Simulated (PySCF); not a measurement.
```xyz
7
charge 0, multiplicity 1
B    -1.0773    0.6697   -0.6265
Si    0.4928    0.0263    0.4281
N     0.9115   -1.5169    0.2414
H    -1.6371   -0.1068   -1.3360
H    -1.4618    1.7983   -0.5634
H     1.1976    0.9921    1.3281
H     1.7024   -1.8956    0.7517
```

Describe the molecule in this file.

The molecule is BH₄NSi. The point group is Cs. All atoms lie on one plane. Coordination: 1 B trigonal planar; 1 Si trigonal planar; 1 N bent.

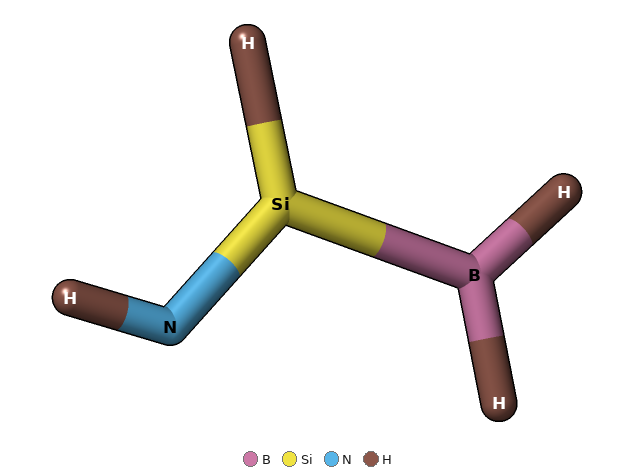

(Drawn from a calculation with PySCF.)

The PBE0-D4/def2-TZVPP run behind this (7 atoms in its input) took 10 s of wall time on 2 threads of virtual AMD Turin. The host was shared with other jobs.
